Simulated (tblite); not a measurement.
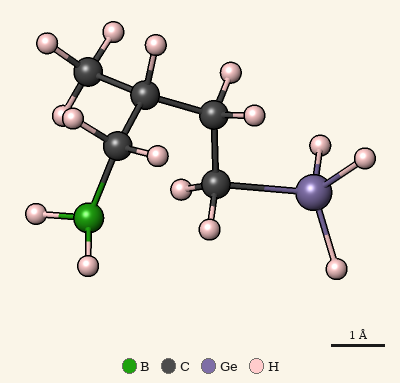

C5H15BGe, before the relaxation. Style: ball-and-stick. Shown at a tilt.

These are results of GFN2-xTB geometry optimisation, gas phase in tblite, not measurements.

```xyz
22

B    -1.6371   -1.6125   -0.4641
C    -1.6719   -0.5780    0.7167
C    -0.8911    0.6852    0.4823
C    -1.4037    1.4912   -0.7161
C     0.5805    0.5290    0.5440
C     1.1838   -0.4189   -0.4365
Ge    3.1213   -0.3644   -0.0739
H    -2.1826   -1.2722   -1.4710
H    -1.8731   -2.7493   -0.1492
H    -2.7407   -0.2708    0.8720
H    -1.3826   -1.0757    1.6799
H    -1.1647    1.3361    1.3680
H    -2.4530    1.7881   -0.4553
H    -0.8063    2.4199   -0.7395
H    -1.4304    0.9204   -1.6302
H     0.8372    0.1877    1.5925
H     1.0793    1.5362    0.3857
H     1.0610   -0.1748   -1.4981
H     0.8901   -1.4710   -0.2334
H     3.8536   -1.6291   -0.5235
H     3.6890    0.9258   -0.7200
H     3.3309   -0.1839    1.4690
```

### Predict the outcome.

The largest move after the best rigid fit is that of H22, 1.08 Å. Largest moves by element: H 1.08 Å, B 0.41 Å, Ge 0.31 Å, C 0.23 Å. Among the contacts that change: Ge7–H22 1.567 → 1.495 Å, Ge7–H21 1.551 → 1.497 Å, C3–C5 1.481 → 1.534 Å, C5–H17 1.135 → 1.094 Å. Bond angles that change, for instance: C5–C6–Ge7 105.0° → 112.6°, H14–C4–H15 116.1° → 108.6°, C5–C6–H18 116.7° → 110.4°. Over 130 geometry steps the energy falls by 19.7 kcal/mol.

Final geometry:

```xyz
22

B    -1.2920   -1.6621   -0.2398
C    -1.6630   -0.5226    0.7927
C    -1.0178    0.8560    0.5492
C    -1.4825    1.4936   -0.7578
C     0.5092    0.7291    0.6135
C     1.0788   -0.2118   -0.4365
Ge    2.9784   -0.6319   -0.1259
H    -1.5379   -1.5352   -1.3787
H    -0.9941   -2.7288    0.1492
H    -2.7480   -0.3838    0.7460
H    -1.4372   -0.8142    1.8214
H    -1.3217    1.5234    1.3669
H    -2.5566    1.6628   -0.7327
H    -0.9904    2.4534   -0.9058
H    -1.2624    0.8563   -1.6081
H     0.7819    0.3638    1.6090
H     0.9590    1.7195    0.4974
H     0.9600    0.2141   -1.4340
H     0.4997   -1.1479   -0.4225
H     3.5159   -1.5922   -1.1392
H     3.8204    0.6037   -0.1943
H     3.1897   -1.2263    1.2294
```

The end point in the same view:

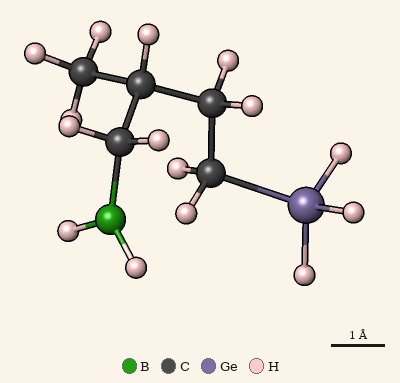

Time and hardware: the GFN2-xTB geometry optimisation behind this (22 atoms in its input) needed 1 s on one thread of Arm Neoverse V1, with a peak memory of 0.18 GiB. The host was shared, so the time is rough.
